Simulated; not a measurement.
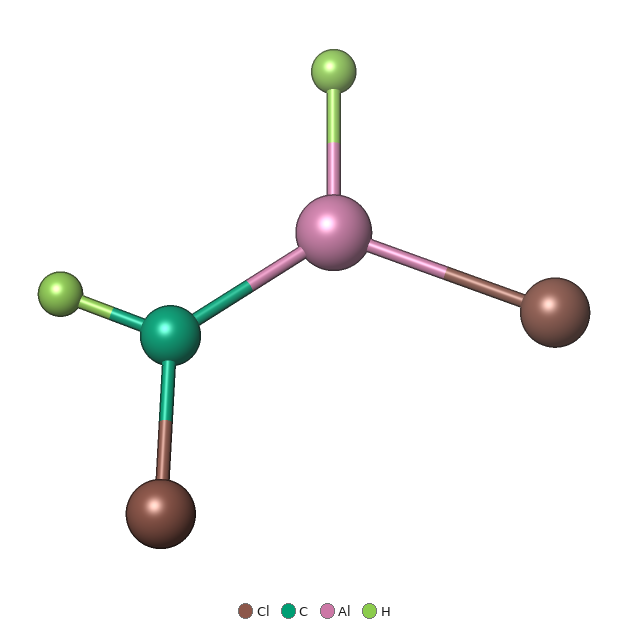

Charge −1, singlet. Computed geometry: PBE0-D4/def2-TZVPD optimisation. No frequency run is at hand to confirm it as a minimum. Method: RKS PBE0-D4/def2-TZVPPD.

Give the HOMO energy (Kohn–Sham orbital) at this level.

Answer. −0.29 eV.

The PBE0-D4/def2-TZVPPD run behind this (6 atoms in its input) needed 4.6 s of wall time on 2 threads of Arm Neoverse V1. The host was shared, and the program was a development build.
